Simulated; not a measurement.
# Al20Au7 (Au on 26 % of the Al sites, one arrangement): core-level shifts, part 2 of 3

What do XPS lines of Al20Au7 (Au on 26 % of the Al sites, one arrangement) look like, site by site? Spin–orbit coupling is left out of the bands throughout.

DFT, PBEsol, plane-wave PAW, default files, scalar-relativistic.

So far: Set-up; Relaxing the atoms.

### 3. Valence states

The base run gives the projected DOS, from which the spectra are built.

input.yaml

```yaml
crystal:
  lattice:
    - [-0.5626566937, 5.8524707429, 5.8409984619]
    - [5.7969793108, -0.4809226366, 5.7592644049]
    - [5.8101334712, 5.7838908463, -0.494076797]
  atoms:
    - { symbol: Au, position: [0.0042077187, 0.0094553449, -0.0101486503] }
    - { symbol: Al, position: [-0.006002665, -0.0056740209, 0.3283233835] }
    - { symbol: Al, position: [0.0098073061, -0.0017340474, 0.6649281188] }
    - { symbol: Al, position: [0.0002564555, 0.3373312585, -0.0046433562] }
    - { symbol: Al, position: [-0.001275256, 0.3282246269, 0.3329032396] }
    - { symbol: Al, position: [0.0023941881, 0.3336176809, 0.6638147671] }
    - { symbol: Al, position: [-0.002439282, 0.6752229701, 0.0103135362] }
    - { symbol: Au, position: [-0.0140951837, 0.653563521, 0.35657015] }
    - { symbol: Al, position: [-0.0018134833, 0.6735964159, 0.6703471991] }
    - { symbol: Al, position: [0.3338735345, -0.0106297555, 0.0084913944] }
    - { symbol: Al, position: [0.3337375044, 0.0107319477, 0.3393283988] }
    - { symbol: Au, position: [0.3517512073, -0.0398083881, 0.6910174286] }
    - { symbol: Au, position: [0.3228887624, 0.3301947183, -0.0071282512] }
    - { symbol: Au, position: [0.322777184, 0.3389117086, 0.3474494508] }
    - { symbol: Al, position: [0.3376756664, 0.3145934356, 0.6687348833] }
    - { symbol: Al, position: [0.343590791, 0.6375393208, 0.0168062714] }
    - { symbol: Al, position: [0.3231233761, 0.6704627321, 0.3402152938] }
    - { symbol: Al, position: [0.3302916652, 0.6573505935, 0.6701214773] }
    - { symbol: Al, position: [0.6653797584, 0.027967409, -6.70571e-05] }
    - { symbol: Au, position: [0.6638250547, -0.0055996702, 0.3372906182] }
    - { symbol: Al, position: [0.670625048, 0.001078711, 0.668116998] }
    - { symbol: Au, position: [0.6785417848, 0.3737477554, -0.0421698463] }
    - { symbol: Al, position: [0.6601140647, 0.3312231466, 0.3154205454] }
    - { symbol: Al, position: [0.661334303, 0.3382515847, 0.6552611352] }
    - { symbol: Al, position: [0.6755442017, 0.6821802991, -0.0067082781] }
    - { symbol: Al, position: [0.6649506539, 0.6626507938, 0.3310790572] }
    - { symbol: Al, position: [0.6689356412, 0.6755499078, 0.6543320925] }
kpoints:
  mp_grid: { grid: [4, 4, 4] }
scf:
  occupations: { method: fermi_dirac, width: 0.08 }
  n_extra_bands: 27
hamiltonian:
  xc: pbesol
  pseudopotentials: { kind: paw }
output:
  forces: true
  stress: true
  dos:
    projected:
      site_lists:
        Au: [0, 7, 11, 12, 13, 19, 21]
        Al: [1, 2, 3, 4, 5, 6, 8, 9, 10, 14, 15, 16, 17, 18, 20, 22, 23, 24, 25, 26]
    de: 0.05
    e_range: [-30, 12]
    method: { smearing: { sigma: 0.1, scheme: gaussian } }
```

On the command line:

```bash
$ dft run input.yaml --threads 4 --pin off --max-ram 14336MiB --backend cpu --events-out ev --progress --plain --runs-dir out
```

Numbers of over 12 decimals in the logs are rounded to 6 here.

Log:

```text
[...]
Crystal: 27 atoms, lattice volume = 443.372 Å³
Basis set: ecut = 420 eV, 8647 PW (Γ), exchange–correlation on 120×120×120 points (8 copies of the dense FFT grid, shifted against one another)
Bands: 124, of which v1, the nominal top of the filled ones, is band 97 counted from 1 (96 counted from 0)
Symmetry: 1 space group operations
[...]
k-points: 36 of 64 (time reversal used)
[...]
SCF iter   1: F=—  HF=-101545.415475 eV  |F-HF|=—  |Δ(HF+E_count)|=         —  Δρ=3.06e-3  dr2=7.07e-2  ethr=1.77e-3  ⟨swp⟩=6.2  Hψ=17920  notcnv=0  defer=142
[...]
SCF iter   8: F=-101545.404499 eV  HF=-101545.404499 eV  |F-HF|=2.15e-9  |Δ(HF+E_count)|=   3.15e-8  Δρ=9.19e-7  dr2=4.56e-9  ethr=5.18e-11  ⟨swp⟩=3.0  Hψ=11605  notcnv=0
SCF 1 converged in 8 iterations: F = -101545.404499 eV  dr2 = 4.56e-9
[...]
SCF converged after 8 iterations
Free energy (F): -101545.404499 eV
[...]
Internal energy: -101545.258744 eV  (E = F + TS)
E sigma→0 (E₀):  -101545.331622 eV
Entropy (-TS):   -0.145755 eV (-5.398 meV/atom)
Fermi energy:    11.763017 eV
[...]
--- Forces (eV/Å), atoms counted from 1 ---
  atom   1  Au    -0.00087279    -0.00034272    -0.00126256
  atom   2  Al     0.00012236     0.00022378     0.00054467
  atom   3  Al    -0.00131812    -0.00073639     0.00012525
  atom   4  Al    -0.00044519     0.00041255     0.00018790
  atom   5  Al    -0.00130376    -0.00000198     0.00124459
  atom   6  Al     0.00034268     0.00047756     0.00048155
  atom   7  Al    -0.00032215     0.00030006    -0.00216598
  atom   8  Au     0.00070448    -0.00097668     0.00066458
  atom   9  Al    -0.00049321    -0.00072693     0.00021922
  atom  10  Al     0.00088783     0.00007359     0.00080071
  atom  11  Al    -0.00062149    -0.00069819     0.00042747
  atom  12  Au    -0.00009124    -0.00057205     0.00098388
  atom  13  Au    -0.00001273     0.00075415    -0.00051201
  atom  14  Au     0.00056530     0.00019419    -0.00034324
  atom  15  Al     0.00120579     0.00128928    -0.00080908
  atom  16  Al    -0.00039739    -0.00004968    -0.00009064
  atom  17  Al     0.00035094    -0.00040694     0.00085793
  atom  18  Al    -0.00023069     0.00068183     0.00012205
  atom  19  Al     0.00052695    -0.00085620    -0.00125762
  atom  20  Au     0.00024879     0.00188394    -0.00042363
  atom  21  Al     0.00045942     0.00032147    -0.00003701
  atom  22  Au    -0.00044149    -0.00066074    -0.00064911
  atom  23  Al    -0.00043263    -0.00105170     0.00097334
  atom  24  Al     0.00080195     0.00011561    -0.00046320
  atom  25  Al     0.00015242     0.00085584    -0.00010953
  atom  26  Al     0.00004375    -0.00007763     0.00042211
  atom  27  Al     0.00058302    -0.00044402     0.00008421
  max |Σ_I F_I| component: 1.80e-5 eV/Å
--- Stress (GPa, compression-positive) ---
        0.004009      -0.010006      -0.011259
       -0.010006       0.002636      -0.007262
       -0.011259      -0.007262       0.008269
  P = ⅓ Tr σ = 0.0050 GPa (0.050 kbar)
--- Band table (eV; the first three rows and the last of 36) ---
  k-point 0: bands = [... 93 lower, 11.4064, 11.4491, 11.5376, 11.6777, 11.7869, 12.0378, 12.1661, 12.5520, ... 23 higher]
  k-point 1: bands = [... 93 lower, 10.9180, 11.2454, 11.4664, 11.5437, 12.0332, 12.2113, 12.3485, 12.4094, ... 23 higher]
  k-point 2: bands = [... 93 lower, 11.1165, 11.2226, 11.7738, 11.9622, 12.0076, 12.1741, 12.2430, 12.4585, ... 23 higher]
  k-point 35: bands = [... 93 lower, 10.5497, 10.8996, 10.9608, 11.0817, 11.2363, 11.5313, 11.6280, 11.6993, ... 23 higher]
```

Wall time 1.7 min (4 threads of Intel Xeon at 2.50GHz (Skylake/Cascade Lake), shared host); peak memory 2.2 GiB; 6.6 min of CPU time.

This step gave:

- pressure: 0.004971 GPa
- zero of energy: Fermi level
- share of occupied states in no projected shell: 0.0116 of the occupied states in the window
- DOS at the Fermi level: 6.414 states/eV/cell

The DOS has structure finer than the step of the table below, so its rows give means over 2 eV, whole bins alone (the curve runs from -13.0 to 3.98 eV). Peaks (eV: height): total -5.8: 31.5, -3.9: 11.9, -2.5: 12.3, 1.2: 13.2; Au 5d -5.8: 25.7; Al 3p -2.5: 7.17, -0.7: 6.84, 3.4: 7.89, 3.8: 7.71; Al 3s -7.3: 3.19, 0.8: 3.40, 1.2: 3.63, 2.5: 3.65; Au 6s -7.3: 0.975, 0.8: 1.12, 1.2: 1.05, 1.7: 0.980.

* holds the states left over by the projection beside any projected weight of its own. DOS against E, zero at the Fermi level; means over each step; values in states/eV/cell:

```
E (eV)  total   Au 5d   Al 3p   Al 3s   Au 6s  Au 6p*
   -12  0.169  2.0e-4  0.0221  0.0996  0.0473  2.9e-4
   -10   3.29  0.0668    1.41    1.26   0.539  0.0152
    -8   9.64    3.02    3.60    2.24   0.722  0.0573
    -6   27.2    20.9    4.16    1.49   0.529   0.152
    -4   13.7    7.56    4.20    1.45   0.367   0.169
    -2   10.1    1.54    5.78    1.90   0.561   0.311
     0   9.14   0.709    4.87    2.25   0.692   0.626
     2   11.7   0.490    5.75    3.07   0.858    1.49
```

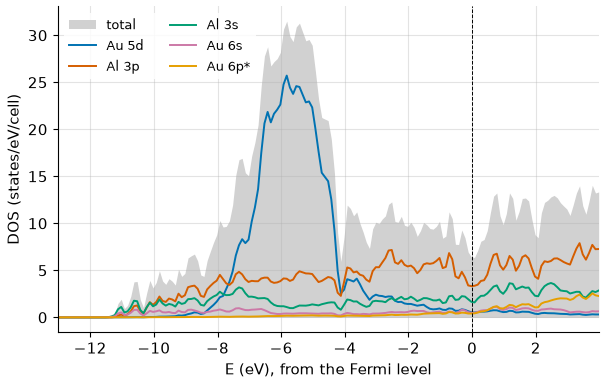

DOS, plotted against E.

Sums over each group's atoms; a table of it gives point samples, which can step over narrow peaks. The DOS of the group by E, zero at the Fermi level; values in states/eV:

```csv
E (eV),Au: Au 5d,Al: Al 3p,Al: Al 3s,Au: Au 6s
-12,0,0,0,0
-10,0.0420,1.46,1.28,0.605
-8,1.82,4.12,2.50,0.782
-6,23.5,3.96,1.19,0.380
-4,3.53,4.26,1.53,0.392
-2,1.44,5.51,2.08,0.614
0,0.555,3.40,1.68,0.511
2,0.391,4.41,2.35,0.722
```

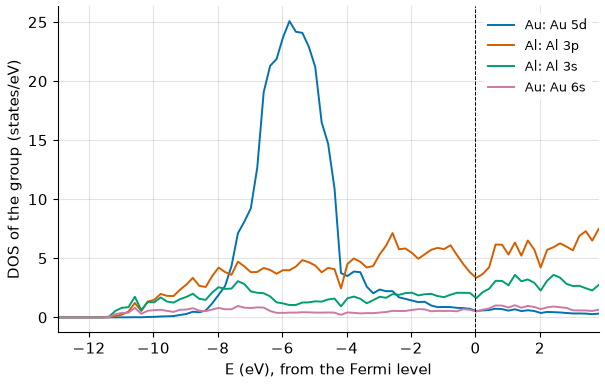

DOS of the group against E.

This run's widths, added to any smearing of the DOS itself: Gaussian 0.35 eV, Lorentzian 0.05 eV. The intensity by binding energy, zero at the Fermi level; values in % of the maximum within 13 eV:

| binding energy (eV) | 21.2 eV | 150 eV | 1486.7 eV | 8047.8 eV |
| --- | --- | --- | --- | --- |
| -1 | 0.0830 | 0.202 | 0.0874 | 0.0893 |
| 0 | 2.05 | 9.39 | 2.37 | 2.55 |
| 1 | 5.02 | 23.5 | 5.54 | 5.74 |
| 2 | 7.41 | 25.8 | 8.06 | 8.29 |
| 3 | 10.7 | 26.8 | 11.2 | 11.2 |
| 4 | 17.8 | 29.5 | 18.2 | 18.2 |
| 5 | 85.3 | 88.6 | 85.4 | 85.4 |
| 6 | 95.6 | 96.2 | 95.6 | 95.6 |
| 7 | 41.1 | 53.2 | 41.9 | 42.3 |
| 8 | 9.24 | 25.1 | 10.1 | 10.5 |
| 9 | 2.33 | 14.2 | 3.05 | 3.47 |
| 10 | 0.989 | 9.33 | 1.62 | 2.08 |
| 11 | 0.399 | 3.81 | 0.789 | 1.09 |
| 12 | - | 0.133 | 0.0700 | 0.0737 |
| 13 | - | 0.0771 | 0.0475 | 0.0489 |

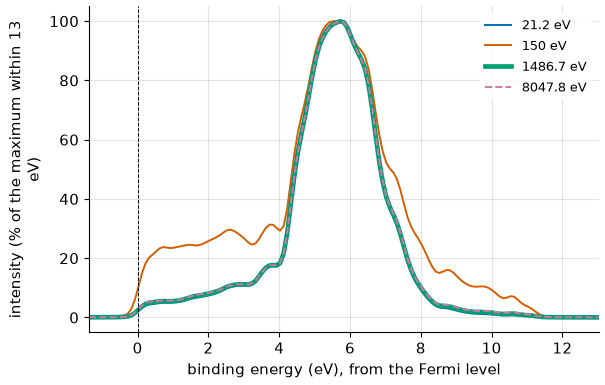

Intensity, plotted against binding energy.

Maxima picked by a test of local sharpness, so broad peaks and shoulders can be missing; peaks within 0.45 eV of a curve's cut are left out. Valence peaks, by row:

| photon energy (eV) | binding energy (eV) | height (% of the maximum within 13 eV) | main shell | its share (%) |
| --- | --- | --- | --- | --- |
| 21.2 | 5.75 | 100 | Au 5d | 99.16 |
| 150 | 10.55 | 7.24 | Al 3s | 63.81 |
| 150 | 8.75 | 16.11 | Al 3p | 43.11 |
| 150 | 5.7 | 99.99 | Au 5d | 86.11 |
| 150 | 5.55 | 100 | Au 5d | 85.39 |
| 150 | 3.75 | 31.46 | Au 5d | 44.48 |
| 150 | 2.6 | 29.69 | Al 3p | 49.53 |
| 150 | 0.75 | 23.81 | Al 3p | 54.84 |
| 1487 | 5.75 | 100 | Au 5d | 98.8 |
| 8048 | 5.75 | 100 | Au 5d | 98.64 |

Shapes are the site's partial DOS without matrix elements, which overweights lines from ligand s bands. Intensity against emission energy less the core level's binding energy, zero at the Fermi level; read off at these points; values in % of the unpolarised maximum:

```
emission energy less the core level's binding energy (eV)  Au L-beta5  Al K-beta  Al K-beta, E along x  Al K-beta, E along y  Al K-beta, E along z  Al L2,3
                                                    -13.0        14.2       1.19                  1.19                  1.19                  1.19   0.0158
                                                    -12.0        18.5       2.08                  2.08                  2.09                  2.07   0.0532
                                                    -11.0        24.7       8.50                  8.53                  8.55                  8.43     26.8
                                                    -10.0        34.1       26.3                  26.3                  26.5                  26.1     48.5
                                                     -9.0        47.9       44.9                  44.8                  45.2                  44.5     60.6
                                                     -8.0        66.5       62.1                  61.7                  62.4                  62.0     83.6
                                                     -7.0        86.4       69.6                  68.2                  69.8                  70.8     87.0
                                                     -6.0        99.0       70.0                  71.1                  69.1                  69.7     44.4
                                                     -5.6       100.0       73.9                  73.4                  73.2                  75.2     40.6
                                                     -5.0        96.6       74.6                  73.5                  74.3                  76.0     48.1
                                                     -4.0        81.6       72.9                  72.8                  73.8                  72.0     52.8
                                                     -3.0        63.0       89.9                  91.0                  90.0                  88.7     58.8
                                                     -2.5        54.5       99.9                   102                  98.7                  99.1     68.8
                                                     -2.0        47.0       94.1                  93.5                  93.6                  95.2     72.6
                                                     -1.0        34.8       91.9                  94.9                  89.3                  91.2     65.9
                                                      0.0        25.9       38.5                  36.1                  38.4                  38.8     35.6
                                                      1.0        19.4       5.36                  5.25                  5.30                  5.37   0.0425
```

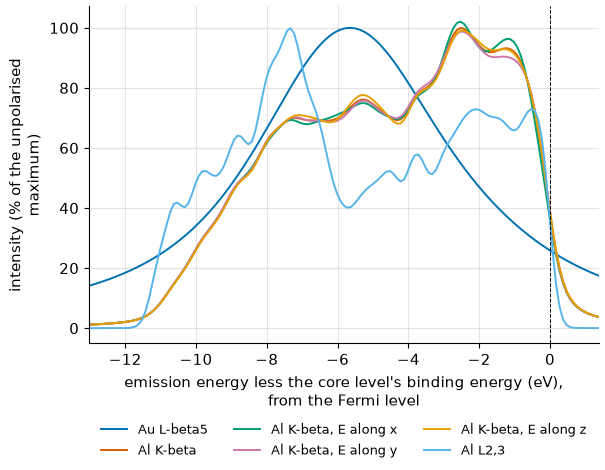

Intensity, plotted against emission energy less the core level's binding energy.

Shapes are the site's partial DOS without matrix elements, which overweights lines from ligand s bands. Emission peaks, by row:

| line | energy (eV) | height (%) |
| --- | --- | --- |
| Au L-beta5 | -5.65 | 100 |
| Al K-beta | -7.2 | 70.08 |
| Al K-beta | -5.3 | 76.15 |
| Al K-beta | -2.5 | 100 |
| Al K-beta | -1.25 | 93.22 |
| Al K-beta, E along x | -7.3 | 69.37 |
| Al K-beta, E along x | -5.3 | 74.99 |
| Al K-beta, E along x | -2.55 | 102.1 |
| Al K-beta, E along x | -1.2 | 96.38 |
| Al K-beta, E along y | -7.2 | 70.31 |
| Al K-beta, E along y | -5.25 | 75.81 |
| Al K-beta, E along y | -2.5 | 98.81 |
| Al K-beta, E along z | -7.1 | 70.94 |
| Al K-beta, E along z | -5.3 | 77.68 |
| Al K-beta, E along z | -2.5 | 99.16 |
| Al K-beta, E along z | -1.3 | 92.93 |
| Al L2,3 | -10.55 | 41.97 |
| Al L2,3 | -9.75 | 52.48 |
| Al L2,3 | -8.8 | 64.28 |
| Al L2,3 | -7.35 | 100 |
| Al L2,3 | -4.55 | 52.4 |
| Al L2,3 | -3.75 | 58.04 |
| Al L2,3 | -2.1 | 72.92 |
| Al L2,3 | -0.5 | 73.03 |

Recipe: projected DOS times atomic cross section and asymmetry factor (unpolarised light, 90° from the beam), occupied states only, Fermi edge at 77 K, a Lorentzian width of 0.05 eV growing by 0 eV per eV of binding energy, and a resolution of 0.35 eV. Curves are cut 10 eV under the photon energy, above any shell that the free atom's threshold puts out of reach, or at the lower edge of the window: 11.2 eV at 21.2 eV, 13.1 eV at 150 eV, 13.1 eV at 1486.7 eV and 13.1 eV at 8047.8 eV. A star in tables and legends marks shells that hold the states left over by the projection (1.2 % of the filled ones), a stand-in for orbitals that the files don't project on. Matrix elements of the solid and inelastic losses aren't modelled, nor non-dipole terms, which matter above 3 keV.

Share of each shell in the spectrum's area (%), by photon energy:

| shell | 21.2 eV | 150 eV | 1486.7 eV | 8047.8 eV |
| --- | --- | --- | --- | --- |
| Al 3s | 2.1 | 17.1 | 4.2 | 3.3 |
| Al 3p | 1.4 | 23.9 | 0.9 | 0.1 |
| Au 6s | 0.3 | 1.1 | 1.1 | 3.6 |
| Au 5d | 96.0 | 57.8 | 93.7 | 92.8 |

The largest force component on a free atom is 0.002 eV/Å, so the atoms are at rest for these settings too. At the Fermi level the DOS is 6.41 states/eV a cell, and on the broadened curves Al 3p holds 52 % of the total there.

(Part 2 of 3 ends here.)

[Logs are printed without paths, hosts, clocks, repeated set-up lines and the standing remarks that a program may print on its own settings, such as how far it seeks lower states.]

[Hosts, paths, dates, database ids (printed as entryN), source tags and the programs' standing remarks are cut or masked in the printed files.]

[Maps of the electrostatic potential energy from the program leave out the sawtooth potential of an applied field or a dipole correction, so their vacuum need not be flat; work functions include it.]
